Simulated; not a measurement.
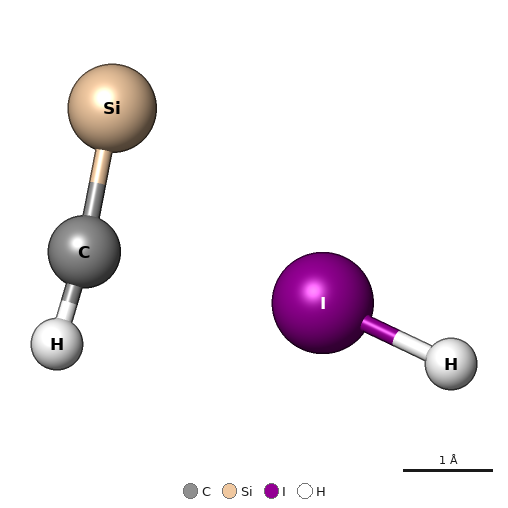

Ball-and-stick drawing of a structure.

State: charge −1, singlet. Computed geometry: PBE-D4/def2-SVPD optimisation. No frequency run is at hand to confirm it as a minimum.

Identify the structure.

The species is CH₂ISi⁻. Judged by distances it falls into 2 fragments: CHSi, HI. This geometry has Cs symmetry. All atoms lie on one plane. Coordination: 1 C linear.

Timing: the run behind this (5 atoms in its input) took 82 s (wall time) on 2 threads of Arm Neoverse V1. The host was shared, and the program was a development build.
